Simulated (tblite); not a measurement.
**C$_{6}$H$_{8}$SSi: geometry relaxation (part 1 of 2)**

- system: C$_{6}$H$_{8}$SSi, SMILES S[SiH2]c1ccccc1
- method: GFN2-xTB geometry optimisation, gas phase (tblite 0.8.0)

It belongs to a series of runs on one base structure; here: H on Si replaced by Ph.

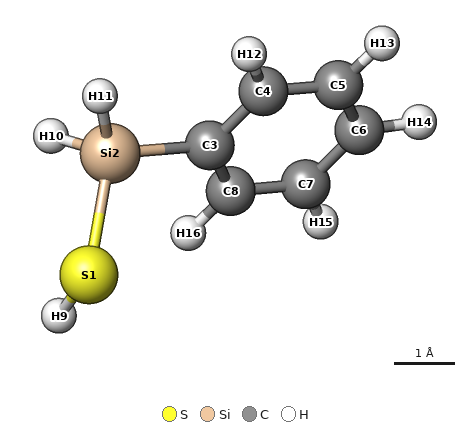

**Figure 1.** The structure as given in the input (ball-and-stick view, seen at a tilt; atoms are numbered from 1 in the order of the input). Bond lengths as drawn: C–C 1.38 to 1.39 Å, C–H 1.08 to 1.10 Å, C–Si 1.84 Å, H–S 1.42 Å, H–Si 1.47 to 1.48 Å and S–Si 2.16 Å.

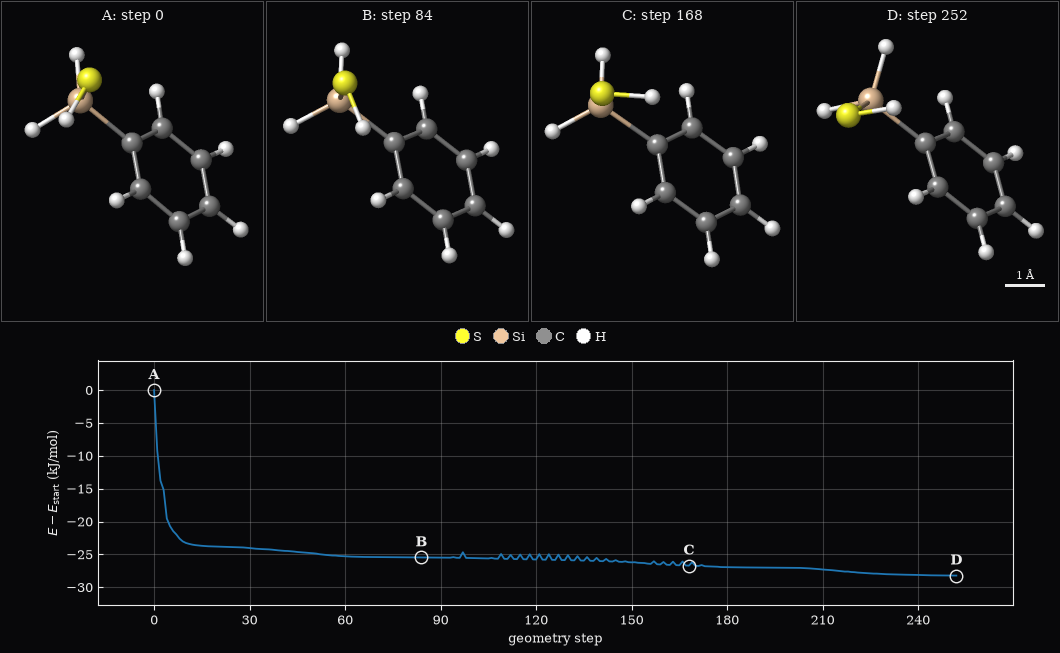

**Figure 2.** Frames of the relaxation (ball-and-stick view, seen at a tilt) above the curves, on which the letters mark them (steps are counted from 0).

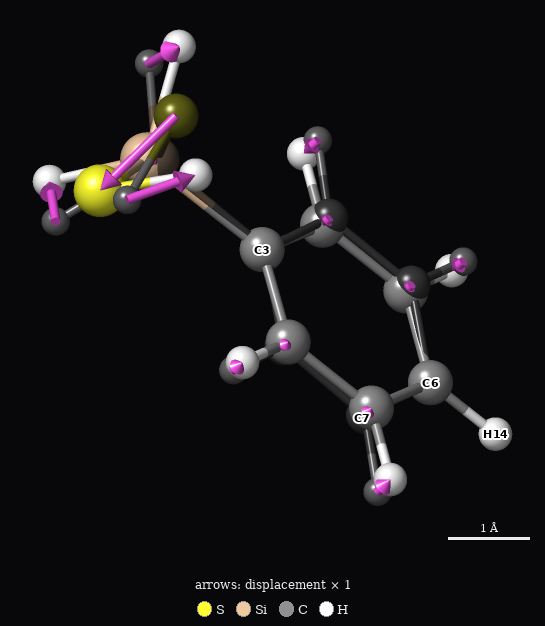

**Figure 3.** Start (faint) and end (solid) with the displacements as pink arrows, at true length (ball-and-stick view, seen at a tilt). The two geometries are laid on each other by the best rigid fit. Over 252 geometry steps the energy falls by 28.2 kJ/mol. The largest force component goes from 1.4 to 0.008 eV/Å. S1 moves most after the best rigid fit: 1.33 Å. By element the largest moves are S 1.33 Å, H 0.94 Å, C 0.16 Å, Si 0.12 Å. Among the contacts that change: S1–H9 1.416 → 1.324 Å, Si2–C3 1.835 → 1.884 Å, C4–H12 1.104 → 1.081 Å, Si2–H10 1.476 → 1.456 Å. Among the angles that change: Si2–S1–H9 105.4° → 96.8°, C3–Si2–H10 107.0° → 112.7°, S1–Si2–H10 107.1° → 103.0°. (Atoms are counted from 1 in the order of the input.)

The input and output of the run follow.

### Input
```
{"job": {"kind": "relax", "xc": "GFN2-xTB", "basis": "xTB"}, "charge": 0, "multiplicity": 1}
S      3.342000     0.183800     1.189500
Si     2.011100    -0.860100    -0.151500
C      0.285500    -0.284000     0.089100
C     -0.673900    -1.213400     0.426700
C     -1.970400    -0.784700     0.611700
C     -2.324300     0.538300     0.431900
C     -1.369100     1.477900     0.082100
C     -0.060400     1.041700    -0.080300
H      3.680800     1.385700     0.522000
H      2.401100    -0.490900    -1.526300
H      2.129500    -2.319400     0.011600
H     -0.434200    -2.280000     0.579700
H     -2.744000    -1.495900     0.889100
H     -3.364700     0.808800     0.583800
H     -1.612700     2.541300    -0.055700
H      0.696100     1.759900    -0.347500
```

The first line tells a small driver script what to run in tblite; the rest is the geometry in Å.

Launch command:
```bash
OMP_NUM_THREADS=1 python <driver script> task.json out
```

### Log
```
step      E/eV     max force
  0    -595.76026    1.557
  1    -595.85585    1.050
  2    -595.90299    0.466
  3    -595.91751    0.467
  4    -595.96271    0.362
  5    -595.97470    0.321
  6    -595.98258    0.187
  7    -595.98788    0.197
  8    -595.99443    0.223
  9    -595.99879    0.187
 10    -596.00129    0.102
 11    -596.00274    0.093
 12    -596.00391    0.095
 13    -596.00474    0.073
 14    -596.00531    0.052
 15    -596.00578    0.058
 16    -596.00621    0.059
 17    -596.00652    0.054
 18    -596.00669    0.032
 19    -596.00681    0.028
 20    -596.00694    0.031
 21    -596.00709    0.039
 22    -596.00725    0.038
 23    -596.00742    0.035
 24    -596.00759    0.042
 25    -596.00777    0.036
 26    -596.00793    0.048
 27    -596.00811    0.050
 28    -596.00836    0.049
 29    -596.00875    0.073
 30    -596.00929    0.089
 31    -596.00987    0.082
 32    -596.01038    0.058
 33    -596.01074    0.041
 34    -596.01097    0.038
 35    -596.01116    0.053
 36    -596.01141    0.050
 37    -596.01182    0.054
 38    -596.01244    0.071
 39    -596.01295    0.072
 40    -596.01342    0.053
 41    -596.01377    0.049
 42    -596.01395    0.088
 43    -596.01439    0.076
 44    -596.01486    0.076
 45    -596.01551    0.071
 46    -596.01590    0.059
 47    -596.01641    0.053
 48    -596.01684    0.057
 49    -596.01723    0.053
 50    -596.01753    0.098
 51    -596.01808    0.059
 52    -596.01904    0.059
 53    -596.01964    0.049
 54    -596.02018    0.050
 55    -596.02063    0.054
 56    -596.02109    0.054
 57    -596.02117    0.118
 58    -596.02174    0.049
 59    -596.02204    0.036
 60    -596.02248    0.036
 61    -596.02265    0.031
 62    -596.02284    0.027
 63    -596.02301    0.026
 64    -596.02320    0.022
 65    -596.02330    0.033
 66    -596.02335    0.017
 67    -596.02339    0.018
 68    -596.02343    0.025
 69    -596.02348    0.028
 70    -596.02356    0.027
 71    -596.02363    0.023
 72    -596.02369    0.019
 73    -596.02375    0.014
 74    -596.02379    0.014
 75    -596.02382    0.014
 76    -596.02385    0.013
 77    -596.02389    0.014
 78    -596.02392    0.013
 79    -596.02395    0.010
 80    -596.02397    0.011
 81    -596.02399    0.012
 82    -596.02402    0.015
 83    -596.02405    0.013
 84    -596.02409    0.021
 85    -596.02413    0.020
 86    -596.02417    0.015
 87    -596.02420    0.014
 88    -596.02424    0.014
 89    -596.02428    0.019
 90    -596.02433    0.021
 91    -596.02432    0.066
 92    -596.02445    0.020
 93    -596.02452    0.023
 94    -596.02360    0.233
 95    -596.02468    0.025
 96    -596.02475    0.022
 97    -596.01593    0.619
 98    -596.02486    0.020
 99    -596.02494    0.019
100    -596.02516    0.096
101    -596.02527    0.030
102    -596.02534    0.033
103    -596.02545    0.120
104    -596.02562    0.026
105    -596.02571    0.027
106    -596.02489    0.268
107    -596.02598    0.022
108    -596.02616    0.022
109    -596.01864    0.609
110    -596.02634    0.016
111    -596.02648    0.012
112    -596.02008    0.559
113    -596.02666    0.015
114    -596.02680    0.015
115    -596.01947    0.592
116    -596.02696    0.015
117    -596.02710    0.017
118    -596.01915    0.619
119    -596.02725    0.016
120    -596.02740    0.019
121    -596.01891    0.641
122    -596.02756    0.021
123    -596.02771    0.027
124    -596.01908    0.649
125    -596.02788    0.030
126    -596.02803    0.035
127    -596.01969    0.643
128    -596.02822    0.037
129    -596.02837    0.042
130    -596.02058    0.628
131    -596.02858    0.043
132    -596.02874    0.049
133    -596.02207    0.595
134    -596.02896    0.048
135    -596.02914    0.053
136    -596.02349    0.562
137    -596.02938    0.051
138    -596.02957    0.057
139    -596.02484    0.531
140    -596.02984    0.056
141    -596.03004    0.062
142    -596.02647    0.485
143    -596.03035    0.062
144    -596.03057    0.069
145    -596.02839    0.420
146    -596.03093    0.070
147    -596.03117    0.078
148    -596.03025    0.342
149    -596.03163    0.081
150    -596.03187    0.089
151    -596.03168    0.287
152    -596.03252    0.087
153    -596.03281    0.087
154    -596.03295    0.279
155    -596.03388    0.049
156    -596.03431    0.051
157    -596.03018    0.508
158    -596.03486    0.026
159    -596.03521    0.026
160    -596.03129    0.493
161    -596.03561    0.028
162    -596.03594    0.026
163    -596.03081    0.531
164    -596.03626    0.026
165    -596.03653    0.029
166    -596.03050    0.558
167    -596.03683    0.029
168    -596.03706    0.034
169    -596.03159    0.535
170    -596.03737    0.034
171    -596.03759    0.039
172    -596.03614    0.343
173    -596.03799    0.044
174    -596.03820    0.055
175    -596.03833    0.172
176    -596.03863    0.072
177    -596.03877    0.062
178    -596.03931    0.038
179    -596.03943    0.018
180    -596.03949    0.019
181    -596.03955    0.021
182    -596.03962    0.016
183    -596.03973    0.028
184    -596.03982    0.021
185    -596.03988    0.017
186    -596.03990    0.010
187    -596.03994    0.017
188    -596.04000    0.021
189    -596.04005    0.015
190    -596.04008    0.010
191    -596.04010    0.013
192    -596.04013    0.018
193    -596.04016    0.020
194    -596.04018    0.017
195    -596.04021    0.011
196    -596.04022    0.011
197    -596.04024    0.012
198    -596.04028    0.012
199    -596.04033    0.014
200    -596.04038    0.020
201    -596.04043    0.021
202    -596.04051    0.027
203    -596.04064    0.033
204    -596.04085    0.059
205    -596.04110    0.043
206    -596.04144    0.067
207    -596.04180    0.049
208    -596.04227    0.038
209    -596.04262    0.039
210    -596.04315    0.038
211    -596.04349    0.049
212    -596.04382    0.123
213    -596.04427    0.088
214    -596.04475    0.065
215    -596.04531    0.044
216    -596.04590    0.051
217    -596.04644    0.056
218    -596.04638    0.114
219    -596.04710    0.053
220    -596.04736    0.044
221    -596.04795    0.045
222    -596.04831    0.050
223    -596.04877    0.048
224    -596.04915    0.042
225    -596.04942    0.034
226    -596.04961    0.047
227    -596.04964    0.065
228    -596.04999    0.038
229    -596.05020    0.030
230    -596.05055    0.030
231    -596.05070    0.035
232    -596.05084    0.041
233    -596.05099    0.033
234    -596.05117    0.023
235    -596.05125    0.022
236    -596.05136    0.020
237    -596.05142    0.020
238    -596.05151    0.024
239    -596.05160    0.036
240    -596.05175    0.044
241    -596.05192    0.039
242    -596.05210    0.028
243    -596.05222    0.035
244    -596.05233    0.029
245    -596.05241    0.021
246    -596.05247    0.022
247    -596.05253    0.018
248    -596.05258    0.017
249    -596.05262    0.015
250    -596.05265    0.014
251    -596.05268    0.014
252    -596.05270    0.010
```

### Trajectory as extended XYZ (Å, eV, eV/Å), 14 of the 253 frames kept, from step=0 to step=252
```
16
Properties=species:S:1:pos:R:3:forces:R:3 step=0 energy=-595.76026
S     3.3420    0.1838    1.1895    0.5430   1.0380  -0.3540
Si    2.0111   -0.8601   -0.1515    1.1200  -0.2380  -0.8420
C     0.2855   -0.2840    0.0891   -0.0530  -0.1160   0.1040
C    -0.6739   -1.2134    0.4267   -0.5520  -0.6400   0.3500
C    -1.9704   -0.7847    0.6117   -0.5110  -0.4150   0.0630
C    -2.3243    0.5383    0.4319   -0.3150   0.2480   0.0580
C    -1.3691    1.4779    0.0821    0.1530   0.2010  -0.0330
C    -0.0604    1.0417   -0.0803   -0.5220   0.5770  -0.0230
H     3.6808    1.3857    0.5220   -0.5510  -1.3790   0.4690
H     2.4011   -0.4909   -1.5263    0.1110  -0.0440   0.2100
H     2.1295   -2.3194    0.0116    0.1080   0.3840   0.1850
H    -0.4342   -2.2800    0.5797   -0.0320   0.7440  -0.1540
H    -2.7440   -1.4959    0.8891    0.1230   0.0720  -0.0310
H    -3.3647    0.8088    0.5838    0.1830   0.1340  -0.0580
H    -1.6127    2.5413   -0.0557    0.0390  -0.6470   0.0820
H     0.6961    1.7599   -0.3475    0.1560   0.0800  -0.0280
16
Properties=species:S:1:pos:R:3:forces:R:3 step=19 energy=-596.00681
S     3.4156    0.1294    1.1733    0.0100  -0.0160  -0.0010
Si    2.0649   -0.8455   -0.2030    0.0130   0.0050   0.0010
C     0.2871   -0.2835    0.0780   -0.0050  -0.0120   0.0030
C    -0.7046   -1.1931    0.4354    0.0000  -0.0120   0.0060
C    -2.0136   -0.7863    0.6186   -0.0050  -0.0010  -0.0090
C    -2.3580    0.5432    0.4438    0.0170   0.0040   0.0030
C    -1.3834    1.4639    0.0958    0.0050   0.0140  -0.0040
C    -0.0756    1.0523   -0.0831    0.0070  -0.0060  -0.0040
H     3.5584    1.2505    0.4849   -0.0200   0.0190   0.0050
H     2.5209   -0.4645   -1.5386   -0.0040  -0.0230   0.0120
H     2.2431   -2.2594    0.0916   -0.0150   0.0190  -0.0040
H    -0.4468   -2.2340    0.5731    0.0060   0.0090  -0.0130
H    -2.7700   -1.5068    0.8947    0.0070  -0.0100   0.0030
H    -3.3819    0.8590    0.5806    0.0070   0.0150   0.0030
H    -1.6433    2.5043   -0.0380   -0.0040  -0.0050   0.0050
H     0.6796    1.7795   -0.3511   -0.0180   0.0000  -0.0060
16
Properties=species:S:1:pos:R:3:forces:R:3 step=39 energy=-596.01295
S     3.4703    0.1039    1.1063    0.0190   0.0290   0.0340
Si    2.0739   -0.8649   -0.2180   -0.0260  -0.0450  -0.0500
C     0.3039   -0.2735    0.0553   -0.0040  -0.0150  -0.0150
C    -0.6852   -1.1869    0.4116   -0.0170  -0.0020  -0.0040
C    -1.9923   -0.7831    0.6115   -0.0140   0.0110   0.0230
C    -2.3368    0.5496    0.4634    0.0030   0.0140   0.0040
C    -1.3695    1.4710    0.1003    0.0130   0.0020  -0.0250
C    -0.0656    1.0597   -0.1061    0.0320   0.0050   0.0320
H     3.3450    1.3276    0.6159   -0.0250   0.0010  -0.0020
H     2.5228   -0.5685   -1.5791   -0.0190  -0.0170   0.0370
H     2.2042   -2.2664    0.1569    0.0230   0.0370  -0.0340
H    -0.4246   -2.2288    0.5319   -0.0050   0.0030   0.0060
H    -2.7474   -1.5046    0.8878    0.0130  -0.0230   0.0060
H    -3.3542    0.8693    0.6343   -0.0070   0.0000  -0.0200
H    -1.6297    2.5117   -0.0273   -0.0150   0.0060   0.0140
H     0.6778    1.7927   -0.3887    0.0290  -0.0070  -0.0070
```

Timing: the GFN2-xTB geometry optimisation behind this (16 atoms in its input) took 3.3 s of wall time on one thread of Arm Neoverse N1, with a peak memory of 0.18 GiB. The host was shared with other jobs, which can slow a run.
